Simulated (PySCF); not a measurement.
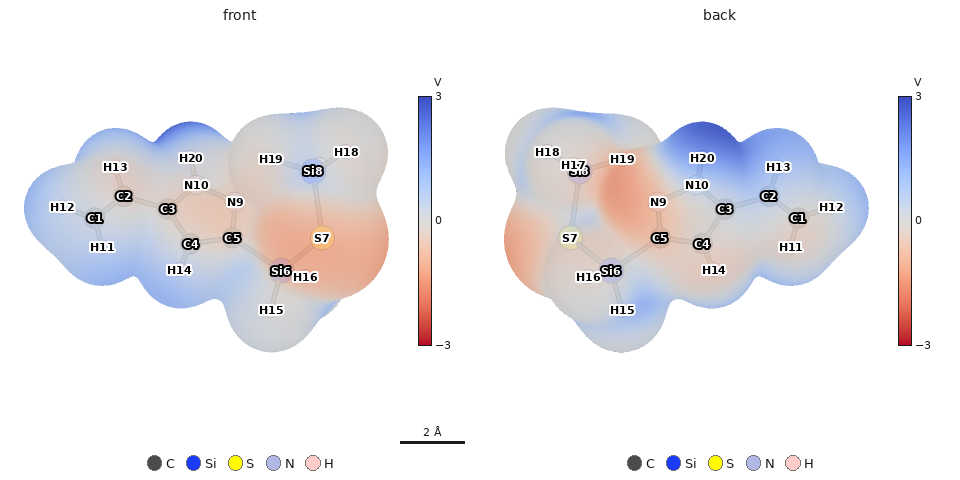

C5H10N2SSi2 (SMILES C=Cc1cc([SiH2]S[SiH3])n[nH]1). The molecular electrostatic potential painted on the density surface at 0.002 e/bohr³, seen from the front and from behind; red is negative and blue positive.

Geometry: GFN2-xTB.

Theory: PBE0/pcSseg-1, SCF density, gas phase, non-relativistic in PySCF.

```xyz
20

C     3.7485    0.7520   -0.4417
C     2.9080    0.3347    0.4987
C     1.5476   -0.0745    0.2563
C     0.7823   -0.1686   -0.8953
C    -0.4776   -0.6289   -0.4799
Si   -2.0387   -0.9383   -1.4633
S    -3.4511    0.6300   -1.0510
Si   -3.1160    1.1158    1.0170
N    -0.4836   -0.8035    0.8384
N     0.7274   -0.4727    1.2636
H     3.4562    0.8146   -1.4753
H     4.7565    1.0451   -0.2066
H     3.2289    0.2852    1.5324
H     1.0760    0.0619   -1.8979
H    -1.7739   -0.8202   -2.8911
H    -2.6399   -2.2120   -1.0821
H    -3.1727   -0.0976    1.8145
H    -4.2101    2.0354    1.2874
H    -1.8256    1.7850    1.1279
H     0.9528   -0.5314    2.2449
```

> Describe the electrostatic potential map.

The most negative region (about −1.4 V, or −32 kcal/mol for a unit charge) lies over N9, the most positive (about +2.7 V, or +62 kcal/mol for a unit charge) over H20. N9 is a likely acceptor of a hydrogen bond.

Run time: the PBE0/pcSseg-1 NMR shielding run behind this (20 atoms in its input) took 2.2 min (wall time) on one thread of Arm Neoverse N1, with a peak memory of 1.1 GiB. The host was shared with other jobs, which can slow a run.
